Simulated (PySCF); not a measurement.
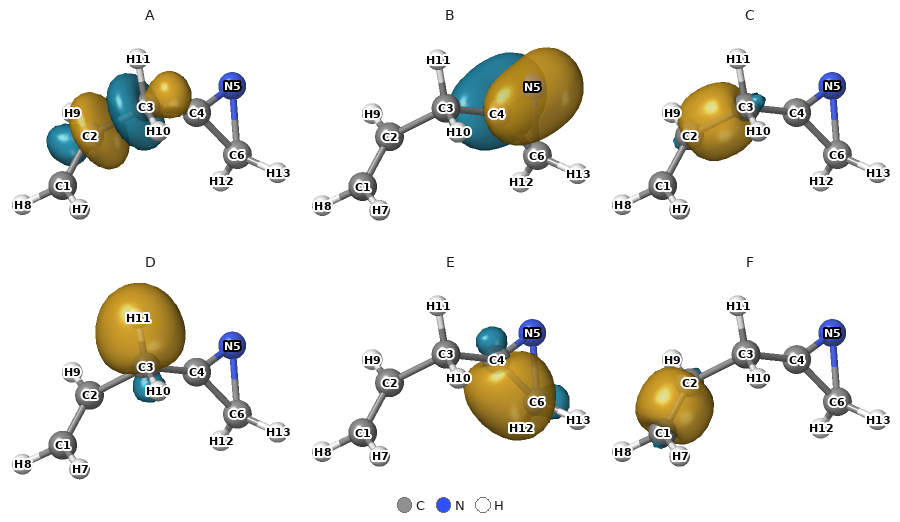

Figure 1: C₅H₇N, SMILES `C=CCC1=NC1`. Intrinsic bond orbitals (IBO), occupied and valence-virtual; each surface holds about 80 % of the orbital's density. Energies are diagonal elements of the Fock matrix.

Computed with PySCF, B3LYP/def2-TZVP, geometry: GFN2-xTB. No frequency check shows the geometry to be a minimum.

Input script:

```python
import numpy as np
from pyscf import gto, scf, dft, lo
from pyscf.data.elements import chemcore

def solve(mol, dm0=None, hcore=None):
    mf = (dft.UKS if mol.spin else dft.RKS)(mol, xc='b3lyp')
    mf.grids.level = 3
    mf = mf.density_fit(auxbasis='def2-universal-jkfit')
    mf.conv_tol, mf.max_cycle = 1e-8, 80
    if hcore is not None:
        mf.get_hcore = lambda *args: hcore
    mf.kernel(dm0)
    if not mf.converged:
        mf = mf.newton().run(mf.mo_coeff, mf.mo_occ, max_cycle=30)
    assert mf.converged, 'SCF not converged'
    return mf

mol = gto.M(atom='''
C      2.41994     0.56028     0.03762
C      1.44983    -0.19926    -0.43195
C      0.39975    -0.85240     0.42686
C     -0.90118    -0.26302     0.10775
N     -2.02963    -0.41111    -0.42022
C     -1.71153     0.94232     0.14888
H      2.53119     0.75741     1.09148
H      3.15083     1.01168    -0.61086
H      1.34972    -0.38293    -1.49307
H      0.62269    -0.67693     1.48283
H      0.36852    -1.92851     0.23172
H     -1.53479     1.74428    -0.55611
H     -2.22165     1.22524     1.06057
''', basis='def2-tzvp', charge=0, spin=0, verbose=4)
mf = solve(mol)
occ_all = mf.mo_coeff[:, mf.mo_occ > 0]
occ = occ_all[:, chemcore(mol):]
loc = lo.ibo.ibo(mol, occ, iaos=lo.iao.iao(mol, occ_all))
fock, s = mf.get_fock(), mf.get_ovlp()
ortho = lo.orth_ao(mol, 'meta_lowdin')
ortho = lo.vec_lowdin(lo.iao.iao(mol, occ_all), s)
labels = lo.iao.reference_mol(mol).ao_labels(fmt=None)
vir = lo.vvo.livvo(mol, occ_all, mf.mo_coeff[:, mf.mo_occ == 0])
both = np.hstack([loc, vir])
p = (ortho.T @ s @ both) ** 2
pop = np.array([p[[l[0] == a for l in labels]].sum(0) for a in range(mol.natm)])
spd = np.array([[p[[l[0] == a and l[2][-1] == k for l in labels]].sum(0) for k in 'spd'] for a in range(mol.natm)])
eps = np.einsum('pi,pq,qi->i', both, fock, both)
for i in np.argsort(eps):
    top = np.argsort(-pop[:, i])[:3]
    print('%3d %s %9.4f Eh ' % (i + 1, 'occ' if i < loc.shape[1] else 'vir', eps[i]), '  '.join('%s%d %.3f' % (mol.atom_symbol(a), a + 1, pop[a, i]) for a in top))
np.savez('result.npz', c=both, nocc=loc.shape[1], pop=pop, spd=spd, eps=eps, e=mf.e_tot)
```

Run with:

```sh
OMP_NUM_THREADS=1 python input.py
```

The run took 42 s on 1 thread of Arm Neoverse V2, with other jobs on the host, peak memory 0.85 GiB.

Question: What does each orbital represent in a Lewis picture?

Answer: By panel:
- A: σ* orbital C2–C3 (C2 51 %, C3 48 %; 10.2 eV)
- B: π bond N5–C4 (N5 55 %, C4 41 %; −9.3 eV)
- C: σ bond C3–C2 (C3 50 %, C2 48 %; −15.4 eV)
- D: σ bond C3–H11 (C3 57 %, H11 41 %; −13.8 eV)
- E: σ bond C6–C4 (C6 51 %, C4 48 %; −13.8 eV)
- F: σ bond C2–C1 (C2 50 %, C1 49 %; −17.7 eV)
